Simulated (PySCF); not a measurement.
**C3HCl3 (SMILES C#CC(Cl)(Cl)Cl): density, localisation and related maps**

```tsv
atom	x (Å)	y (Å)	z (Å)
C	0.8508	1.5778	0.0514
C	0.2811	0.5125	0.0125
C	-0.4012	-0.7635	-0.0323
Cl	-1.5681	-0.8705	1.3125
Cl	-1.2755	-0.9283	-1.5791
Cl	0.7829	-2.0888	0.1139
H	1.3576	2.5253	0.0862
```

Geometry: PBE0-D3(BJ)/def2-SVP.

Method: B3LYP/def2-SVPD, SCF density, gas phase in PySCF 2.14.0.

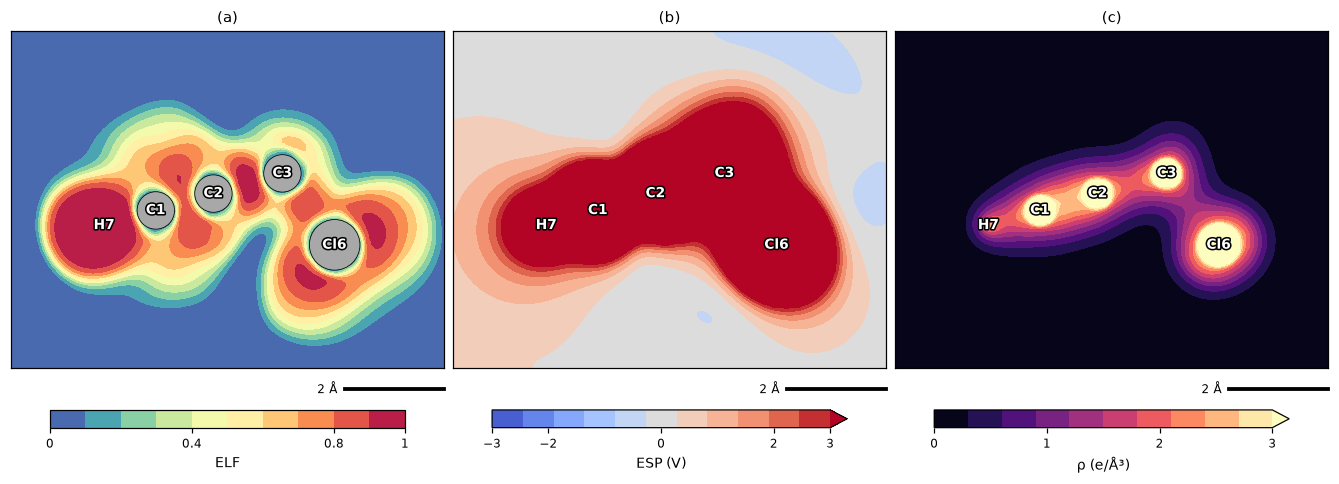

Figure 1. (a) ELF; (b) molecular electrostatic potential; (c) electron density on the plane of atoms C2, C3 and Cl6. Grey discs cover the atomic cores in the ELF map.

**Read the bonding off the picture.**

The section cuts through C, Cl and H sites. C–C (1.21 Å): the density is about 2.7 e/Å³ at the midpoint; the ELF peaks at about 0.85 between the atoms (a multiple bond). C–Cl (1.78 Å): ρ is about 1.3 e/Å³ halfway; the ELF peaks at about 0.90 between the atoms, as expected for localised, covalent bonding. C–H (1.08 Å): ρ is about 2 e/Å³ halfway; the ELF climbs to about 1 towards the hydrogen, as it does in any bond to H; an ordinary covalent bond to hydrogen. The ELF also peaks beside Cl6, away from the bonds: lone-pair regions. Outside the dense part of the molecule the potential is most negative (−0.4 V) near Cl6.

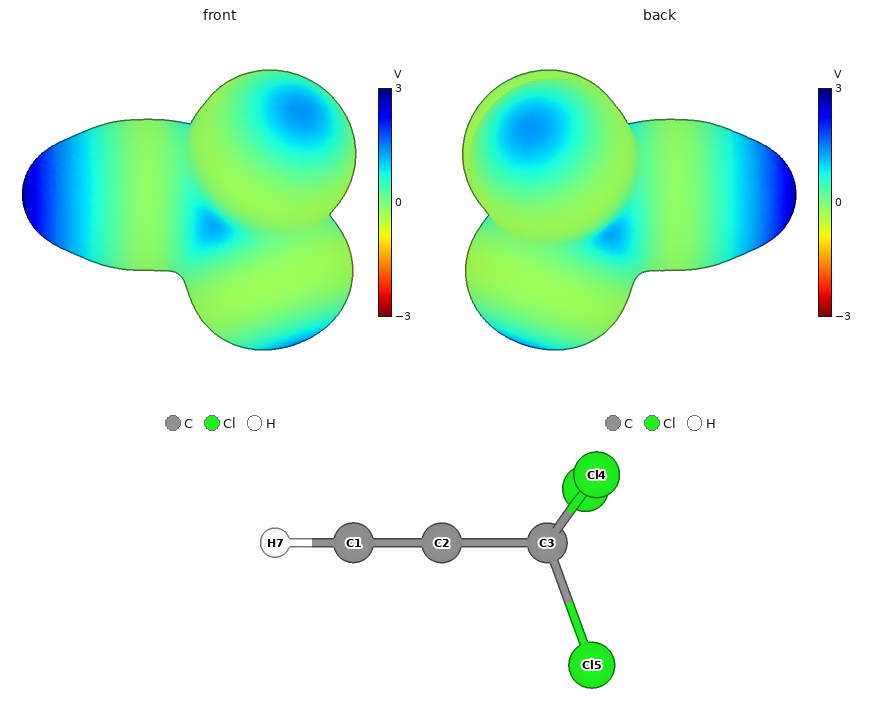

Figure 2. The molecular electrostatic potential painted on the density surface at 0.004 e/bohr³, seen from the front and from behind; the colour scale runs from red (negative) to blue (positive). The bare structure is drawn below in the same view.

**Where is the surface potential most negative and most positive?**

The most negative region (about −0.3 V) lies over Cl4, Cl5 and Cl6, the most positive (about +2.6 V) over H7. Cl4 shows a σ-hole: about +1.3 V at the tip opposite its bond, against about −0.2 V on its flanks. Cl5 shows a σ-hole: about +1.3 V at the tip opposite its bond, against about −0.2 V on its flanks. Cl6 shows a σ-hole: about +1.3 V at the tip opposite its bond, against about −0.2 V on its flanks.

The TDDFT B3LYP/def2-SVPD run behind this (7 atoms in its input) took 20 s (wall time) on one thread of Intel Xeon Platinum 8259CL, with a peak memory of 0.73 GiB. The host was shared, so the time is rough.
